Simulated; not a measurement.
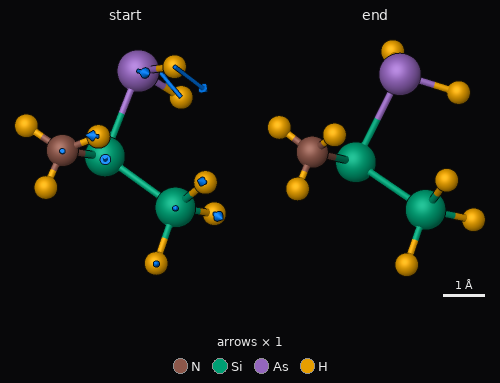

The structure of Si2AsNH8 before (left) and after (right) a relaxation, at one scale. The blue arrows give the displacements, at their true length.

A ball-and-stick model, seen at a tilt.

The run was meant to prepare an end point of a later path (hydrogen shift) calculation, from a guessed geometry; whether the relaxed structure still is that end point isn't judged here.

The calculation used RKS PBE0-D4/def2-SVP.

Input file:
```yaml
crystal:
  periodic: [false, false, false]
  atoms:
    - { symbol: "N", position_ang: [-0.89, 1.593, 0.7251] }
    - { symbol: Si, position_ang: [-0.7059, -0.0018, 0.0313] }
    - { symbol: Si, position_ang: [1.1928, -0.8415, 0.7641] }
    - { symbol: As, position_ang: [-0.5645, 0.1399, -2.2872] }
    - { symbol: H, position_ang: [-1.0179, 1.517, 1.7307] }
    - { symbol: H, position_ang: [-1.8673, 1.9893, 0.3719] }
    - { symbol: H, position_ang: [0.04248, 1.72663, 0.28439] }
    - { symbol: H, position_ang: [1.4564, -2.1703, 0.2077] }
    - { symbol: H, position_ang: [1.1933, -0.9042, 2.2879] }
    - { symbol: H, position_ang: [2.334, 0.0304, 0.3801] }
    - { symbol: H, position_ang: [-0.0741, -1.3199, -2.3817] }
    - { symbol: H, position_ang: [0.8055, 0.7811, -2.246] }
basis:
  gaussian: { orbitals: def2-SVP }
hamiltonian:
  xc: pbe0
  dispersion: d4
relax:
  f_tol: 0.02
  max_steps: 50
```

Command:
```bash
dft run input.yaml --threads 2 --pin off --max-ram 3072MiB --backend cpu --events-out ev --progress --plain --runs-dir out
```

Q: Summarise the run.

A: H11 moves most after the best rigid fit: 1.46 Å. Largest moves by element: H 1.46 Å, As 0.60 Å, Si 0.52 Å, N 0.14 Å. Among the contacts that change: Si2–H7 1.900 → 2.659 Å, N1–Si2 1.749 → 2.075 Å, Si2–Si3 2.202 → 2.385 Å, Si2–As4 2.327 → 2.437 Å. Among the angles between lasting bonds that change: Si2–N1–H7 81.6° → 113.8°, N1–Si2–As4 110.2° → 89.2°, H6–N1–H7 127.4° → 107.3°. Among other motions, groups turn about Si2–As4 by about 75°. Over 21 accepted moves (23 points after the start) the energy falls by 2.493 eV. Largest force component: 6.4 eV/Å at the start, 0.014 eV/Å at the end. The line search rejected the trial steps at points 8, 14 of the run, counted from 0. The run took 4.4 min on 2 threads of AMD EPYC 7571, with other jobs on the host, peak memory 0.35 GiB.
